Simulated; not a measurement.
## C₂H₁₀GeOSi: molecular dynamics (part 3 of 3)

Continued. System: C₂H₁₀GeOSi. Method: RKS BLYP-d3bjatm/6-31G*. The geometry comes from this level: PBE0-D4/def2-TZVP.

Geometry of the input (Å):
```
C  -0.6799  2.2322  0.3328
O  -0.9472  1.0174  -0.3249
Si 0.2019  -0.1372  -0.5814
C  -0.5942  -1.4767  -1.5949
Ge 1.0408  -0.9927  1.4880
H  -1.5820  2.8454  0.3001
H  0.1332  2.7840  -0.1538
H  -0.4087  2.0713  1.3828
H  1.3544  0.4699  -1.3165
H  0.1278  -2.2646  -1.8235
H  -1.4317  -1.9249  -1.0560
H  -0.9687  -1.0689  -2.5368
H  1.6276  0.1139  2.3854
H  2.1658  -2.0145  1.2326
H  -0.0611  -1.7054  2.2954
```

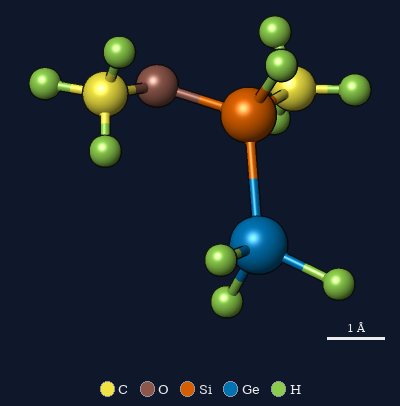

*The geometry at step 25 of the log (ball-and-stick view, seen at a tilt).*

### Trajectory as extended XYZ, continued
```
15
Properties=species:S:1:pos:R:3:forces:R:3 step=19 time_fs=9.5 energy=-68672.00388 temperature=362.6
C    -0.6712    2.2875    0.3591    1.4556  -1.9915  -2.3915
O    -0.9762    1.0192   -0.3478    0.3492   0.1906   0.9499
Si    0.2306   -0.1469   -0.5606   -0.2253   0.8814  -0.8317
C    -0.5670   -1.4982   -1.5483   -0.9236   0.5833  -1.3943
Ge    1.0263   -1.0006    1.4721    1.5662   0.1443   1.8670
H    -1.5759    2.7480    0.4262   -2.9448   1.5777   0.6271
H    -0.0567    2.8926   -0.3006    0.5871   0.3701  -0.2281
H    -0.1943    2.1689    1.2978    0.5650  -0.3752   1.3442
H     1.2615    0.5682   -1.4410    0.1217  -0.4467   0.4405
H     0.1525   -2.1945   -1.9979    0.1024  -0.2552   0.2112
H    -1.3801   -2.0421   -1.0019    0.4283   0.3086  -0.4723
H    -0.9821   -0.9051   -2.4515    0.0315  -0.9464   1.0668
H     1.7154    0.2796    2.3121   -0.6933  -0.9384  -0.4458
H     2.2782   -2.0224    1.4956   -0.5219   0.4181  -0.3667
H     0.0159   -1.7825    2.4309    0.1018   0.4792  -0.3762
15
Properties=species:S:1:pos:R:3:forces:R:3 step=20 time_fs=10.0 energy=-68672.11058 temperature=424.9
C    -0.6704    2.2899    0.3573    0.8075  -1.8007  -2.0893
O    -0.9777    1.0197   -0.3478    0.4015   0.2255   0.9574
Si    0.2321   -0.1469   -0.5600   -0.2772   0.8558  -0.8381
C    -0.5659   -1.4991   -1.5481   -0.7968   0.6196  -1.2003
Ge    1.0260   -1.0006    1.4718    1.4835  -0.0993   1.7623
H    -1.5898    2.7500    0.4488   -2.2848   1.2486   0.5429
H    -0.0617    2.8959   -0.3004    0.5944   0.4567  -0.3352
H    -0.1848    2.1733    1.2959    0.5341  -0.3896   1.2175
H     1.2628    0.5665   -1.4421    0.1168  -0.4403   0.4448
H     0.1512   -2.1928   -1.9969    0.1849  -0.3025   0.1295
H    -1.3726   -2.0444   -1.0107    0.2731   0.1962  -0.2936
H    -0.9905   -0.9098   -2.4309   -0.0189  -0.7931   0.7642
H     1.6998    0.2570    2.2895   -0.5679  -0.6984  -0.2724
H     2.2836   -2.0214    1.5030   -0.5644   0.4346  -0.3837
H     0.0170   -1.7806    2.4365    0.1141   0.4868  -0.4061
15
Properties=species:S:1:pos:R:3:forces:R:3 step=21 time_fs=10.5 energy=-68672.20952 temperature=482.7
C    -0.6694    2.2918    0.3550    0.0392  -1.5063  -1.6506
O    -0.9792    1.0201   -0.3477    0.4516   0.2705   0.9625
Si    0.2336   -0.1468   -0.5594   -0.3307   0.8141  -0.8341
C    -0.5649   -1.4999   -1.5482   -0.5932   0.6139  -0.9626
Ge    1.0257   -1.0007    1.4716    1.3581  -0.3870   1.6050
H    -1.6092    2.7550    0.4728   -1.4031   0.8235   0.4014
H    -0.0652    2.9003   -0.3010    0.5650   0.5100  -0.4045
H    -0.1740    2.1767    1.2969    0.4375  -0.3834   0.9750
H     1.2644    0.5638   -1.4422    0.1180  -0.4255   0.4402
H     0.1502   -2.1919   -1.9956    0.2538  -0.3328   0.0526
H    -1.3644   -2.0461   -1.0201    0.0903   0.0589  -0.0897
H    -0.9989   -0.9164   -2.4085   -0.1052  -0.5876   0.3883
H     1.6828    0.2327    2.2663   -0.4065  -0.3910  -0.0576
H     2.2876   -2.0194    1.5095   -0.5912   0.4378  -0.3995
H     0.0183   -1.7775    2.4412    0.1166   0.4849  -0.4265
15
Properties=species:S:1:pos:R:3:forces:R:3 step=22 time_fs=11.0 energy=-68672.26817 temperature=517.1
C    -0.6684    2.2935    0.3525   -0.6852  -1.1819  -1.1301
O    -0.9807    1.0206   -0.3474    0.4988   0.3235   0.9648
Si    0.2351   -0.1467   -0.5589   -0.3866   0.7591  -0.8202
C    -0.5640   -1.5006   -1.5484   -0.3189   0.5571  -0.6848
Ge    1.0255   -1.0008    1.4714    1.1874  -0.7255   1.3915
H    -1.6319    2.7620    0.4977   -0.4756   0.3882   0.2154
H    -0.0674    2.9058   -0.3025    0.4965   0.5229  -0.4287
H    -0.1621    2.1793    1.3002    0.2905  -0.3607   0.6515
H     1.2664    0.5600   -1.4412    0.1252  -0.4027   0.4269
H     0.1499   -2.1918   -1.9942    0.3025  -0.3413  -0.0157
H    -1.3560   -2.0478   -1.0298   -0.1068  -0.0952   0.1290
H    -1.0076   -0.9245   -2.3852   -0.2279  -0.3349  -0.0499
H     1.6648    0.2075    2.2429   -0.2068  -0.0099   0.2010
H     2.2903   -2.0164    1.5150   -0.6023   0.4281  -0.4138
H     0.0199   -1.7733    2.4448    0.1091   0.4732  -0.4370
15
Properties=species:S:1:pos:R:3:forces:R:3 step=23 time_fs=11.5 energy=-68672.26717 temperature=516.7
C    -0.6675    2.2949    0.3497   -1.2589  -0.8751  -0.5916
O    -0.9820    1.0212   -0.3470    0.5426   0.3816   0.9633
Si    0.2366   -0.1465   -0.5585   -0.4455   0.6938  -0.7974
C    -0.5632   -1.5012   -1.5488    0.0073   0.4468  -0.3788
Ge    1.0253   -1.0009    1.4713    0.9721  -1.1162   1.1224
H    -1.6558    2.7700    0.5231    0.3695   0.0006   0.0066
H    -0.0683    2.9127   -0.3050    0.3908   0.4922  -0.4059
H    -0.1496    2.1809    1.3051    0.1141  -0.3266   0.2883
H     1.2686    0.5553   -1.4391    0.1383  -0.3725   0.4055
H     0.1502   -2.1925   -1.9928    0.3262  -0.3248  -0.0728
H    -1.3479   -2.0497   -1.0392   -0.2998  -0.2536   0.3486
H    -1.0169   -0.9333   -2.3620   -0.3811  -0.0490  -0.5269
H     1.6463    0.1823    2.2200    0.0304   0.4451   0.5020
H     2.2915   -2.0123    1.5195   -0.5974   0.4058  -0.4260
H     0.0217   -1.7679    2.4474    0.0914   0.4517  -0.4372
15
Properties=species:S:1:pos:R:3:forces:R:3 step=24 time_fs=12.0 energy=-68672.20478 temperature=480.3
C    -0.6669    2.2962    0.3468   -1.6433  -0.6064  -0.0890
O    -0.9833    1.0218   -0.3464    0.5826   0.4409   0.9571
Si    0.2380   -0.1463   -0.5582   -0.5081   0.6220  -0.7665
C    -0.5624   -1.5017   -1.5493    0.3502   0.2916  -0.0681
Ge    1.0252   -1.0011    1.4712    0.7187  -1.5503   0.8045
H    -1.6788    2.7779    0.5486    1.0672  -0.3133  -0.2045
H    -0.0684    2.9207   -0.3086    0.2540   0.4206  -0.3402
H    -0.1368    2.1818    1.3107   -0.0704  -0.2863  -0.0760
H     1.2711    0.5497   -1.4362    0.1570  -0.3356   0.3764
H     0.1514   -2.1940   -1.9916    0.3231  -0.2831  -0.1175
H    -1.3405   -2.0522   -1.0478   -0.4670  -0.4005   0.5525
H    -1.0271   -0.9422   -2.3401   -0.5493   0.2440  -1.0034
H     1.6278    0.1581    2.1984    0.2981   0.9640   0.8373
H     2.2913   -2.0072    1.5229   -0.5764   0.3715  -0.4358
H     0.0238   -1.7614    2.4489    0.0636   0.4207  -0.4267
15
Properties=species:S:1:pos:R:3:forces:R:3 step=25 time_fs=12.5 energy=-68672.09558 temperature=416.6
C    -0.6666    2.2973    0.3438   -1.8490  -0.3786   0.3435
O    -0.9845    1.0224   -0.3457    0.6188   0.4971   0.9452
Si    0.2394   -0.1460   -0.5579   -0.5749   0.5477  -0.7288
C    -0.5615   -1.5021   -1.5497    0.6593   0.1127   0.2117
Ge    1.0250   -1.0013    1.4711    0.4418  -2.0032   0.4546
H    -1.6993    2.7851    0.5735    1.6012  -0.5503  -0.4033
H    -0.0678    2.9297   -0.3129    0.0962   0.3152  -0.2411
H    -0.1241    2.1820    1.3161   -0.2450  -0.2442  -0.4113
H     1.2740    0.5433   -1.4323    0.1808  -0.2929   0.3406
H     0.1533   -2.1962   -1.9907    0.2942  -0.2187  -0.1497
H    -1.3341   -2.0556   -1.0550   -0.5863  -0.5182   0.7236
H    -1.0385   -0.9506   -2.3205   -0.7051   0.5067  -1.4260
H     1.6101    0.1362    2.1787    0.5815   1.5204   1.1890
H     2.2896   -2.0013    1.5254   -0.5393   0.3258  -0.4427
H     0.0260   -1.7540    2.4495    0.0258   0.3804  -0.4053
15
Properties=species:S:1:pos:R:3:forces:R:3 step=26 time_fs=13.0 energy=-68671.96599 temperature=340.8
C    -0.6667    2.2983    0.3410   -1.9103  -0.1876   0.6918
O    -0.9856    1.0232   -0.3449    0.6512   0.5457   0.9264
Si    0.2407   -0.1456   -0.5577   -0.6459   0.4748  -0.6854
C    -0.5605   -1.5025   -1.5502    0.8765  -0.0600   0.4191
Ge    1.0249   -1.0016    1.4711    0.1656  -2.4312   0.1010
H    -1.7159    2.7909    0.5975    1.9820  -0.7186  -0.5816
H    -0.0670    2.9395   -0.3178   -0.0707   0.1867  -0.1211
H    -0.1121    2.1816    1.3205   -0.3970  -0.2035  -0.6978
H     1.2774    0.5362   -1.4275    0.2089  -0.2457   0.2990
H     0.1560   -2.1989   -1.9901    0.2432  -0.1367  -0.1707
H    -1.3292   -2.0603   -1.0605   -0.6392  -0.5903   0.8469
H    -1.0517   -0.9577   -2.3043   -0.8124   0.6971  -1.7364
H     1.5938    0.1180    2.1618    0.8555   2.0682   1.5278
H     2.2867   -1.9945    1.5268   -0.4861   0.2695  -0.4461
H     0.0283   -1.7456    2.4490   -0.0215   0.3317  -0.3727
15
Properties=species:S:1:pos:R:3:forces:R:3 step=27 time_fs=13.5 energy=-68671.84757 temperature=271.6
C    -0.6672    2.2994    0.3383   -1.8670  -0.0292   0.9559
O    -0.9866    1.0240   -0.3439    0.6799   0.5830   0.8997
Si    0.2420   -0.1452   -0.5575   -0.7205   0.4071  -0.6374
C    -0.5593   -1.5029   -1.5505    0.9505  -0.1969   0.5192
Ge    1.0248   -1.0019    1.4710   -0.0782  -2.7732  -0.2182
H    -1.7278    2.7951    0.6202    2.2300  -0.8295  -0.7359
H    -0.0664    2.9498   -0.3230   -0.2348   0.0472   0.0063
H    -0.1010    2.1807    1.3232   -0.5182  -0.1665  -0.9247
H     1.2812    0.5285   -1.4221    0.2404  -0.1954   0.2532
H     0.1592   -2.2019   -1.9900    0.1760  -0.0437  -0.1824
H    -1.3259   -2.0664   -1.0640   -0.6157  -0.6056   0.9125
H    -1.0668   -0.9632   -2.2924   -0.8356   0.7800  -1.8881
H     1.5795    0.1047    2.1486    1.0879   2.5436   1.8147
H     2.2827   -1.9871    1.5271   -0.4172   0.2035  -0.4457
H     0.0305   -1.7365    2.4477   -0.0775   0.2757  -0.3291
15
Properties=species:S:1:pos:R:3:forces:R:3 step=28 time_fs=14.0 energy=-68671.76866 temperature=225.4
C    -0.6680    2.3004    0.3357   -1.7532   0.0992   1.1432
O    -0.9875    1.0249   -0.3428    0.7049   0.6057   0.8643
Si    0.2432   -0.1448   -0.5574   -0.7977   0.3479  -0.5864
C    -0.5579   -1.5034   -1.5508    0.8530  -0.2800   0.4980
Ge    1.0247   -1.0024    1.4709   -0.2566  -2.9620  -0.4616
H    -1.7343    2.7972    0.6410    2.3651  -0.8933  -0.8648
H    -0.0663    2.9601   -0.3282   -0.3858  -0.0916   0.1289
H    -0.0911    2.1794    1.3238   -0.6044  -0.1344  -1.0877
H     1.2856    0.5203   -1.4161    0.2736  -0.1434   0.2046
H     0.1628   -2.2050   -1.9903    0.0992   0.0532  -0.1868
H    -1.3240   -2.0740   -1.0652   -0.5168  -0.5605   0.9180
H    -1.0839   -0.9668   -2.2849   -0.7518   0.7405  -1.8619
H     1.5678    0.0974    2.1398    1.2445   2.8760   2.0082
H     2.2776   -1.9793    1.5263   -0.3331   0.1291  -0.4410
H     0.0326   -1.7266    2.4456   -0.1409   0.2137  -0.2750
15
Properties=species:S:1:pos:R:3:forces:R:3 step=29 time_fs=14.5 energy=-68671.74667 temperature=212.5
C    -0.6692    2.3014    0.3334   -1.5933   0.1973   1.2629
O    -0.9883    1.0259   -0.3415    0.7262   0.6115   0.8197
Si    0.2444   -0.1443   -0.5573   -0.8761   0.3002  -0.5338
C    -0.5563   -1.5039   -1.5509    0.5895  -0.3086   0.3684
Ge    1.0246   -1.0029    1.4709   -0.3450  -2.9434  -0.5958
H    -1.7352    2.7972    0.6598    2.4019  -0.9172  -0.9677
H    -0.0671    2.9702   -0.3331   -0.5156  -0.2198   0.2369
H    -0.0827    2.1778    1.3217   -0.6533  -0.1081  -1.1862
H     1.2907    0.5118   -1.4095    0.3069  -0.0915   0.1551
H     0.1667   -2.2080   -1.9910    0.0193   0.1473  -0.1860
H    -1.3233   -2.0829   -1.0643   -0.3546  -0.4599   0.8683
H    -1.1029   -0.9687   -2.2818   -0.5612   0.5897  -1.6735
H     1.5591    0.0971    2.1357    1.3002   3.0073   2.0754
H     2.2718   -1.9711    1.5245   -0.2351   0.0477  -0.4319
H     0.0343   -1.7163    2.4428   -0.2098   0.1477  -0.2117
15
Properties=species:S:1:pos:R:3:forces:R:3 step=30 time_fs=15.0 energy=-68671.78366 temperature=234.2
C    -0.6707    2.3025    0.3314   -1.4006   0.2623   1.3214
O    -0.9889    1.0270   -0.3401    0.7437   0.5991   0.7657
Si    0.2454   -0.1439   -0.5573   -0.9538   0.2656  -0.4818
C    -0.5547   -1.5045   -1.5510    0.1969  -0.2973   0.1649
Ge    1.0245   -1.0036    1.4708   -0.3363  -2.6959  -0.6063
H    -1.7303    2.7951    0.6763    2.3472  -0.9045  -1.0424
H    -0.0692    2.9798   -0.3374   -0.6186  -0.3295   0.3229
H    -0.0758    2.1760    1.3168   -0.6638  -0.0882  -1.2212
H     1.2965    0.5031   -1.4026    0.3381  -0.0415   0.1067
H     0.1707   -2.2107   -1.9922   -0.0578   0.2330  -0.1821
H    -1.3235   -2.0929   -1.0614   -0.1490  -0.3161   0.7742
H    -1.1232   -0.9691   -2.2828   -0.2864   0.3600  -1.3663
H     1.5535    0.1040    2.1366    1.2474   2.9119   2.0037
H     2.2653   -1.9628    1.5217   -0.1250  -0.0388  -0.4182
H     0.0355   -1.7056    2.4395   -0.2818   0.0799  -0.1411
```

### Summary

| quantity | value |
| --- | --- |
| outcome | finished |
| mean temperature over the second half | 357 K |
| trajectory | 30 steps, 15 fs |
| ensemble | nvt_nose_hoover |
| temperature in the input | 700 K |
| time step | 0.5 fs |
| potential energy (last step) | −68671.7841 eV |
| mean-field energy (last step) | −68671.0809 eV |
| dispersion energy (last step) | −0.7031 eV |
| SCF solution under orbital rotations (last step) | stable |
| largest force (length of the vector) (last step) | 3.748 eV/Å |
| dipole moment (last step) | 0.72 D |
| hardware | 8 threads of Arm Neoverse V2, 23 GiB of memory available, shared host |
| wall time | 26 s (CPU time 3.1 min) |
| peak memory | 0.21 GiB |

### Remarks

So short a trajectory is not equilibrated. The mean temperature stays far from the 700 K of the thermostat over the second half: the run isn't equilibrated.
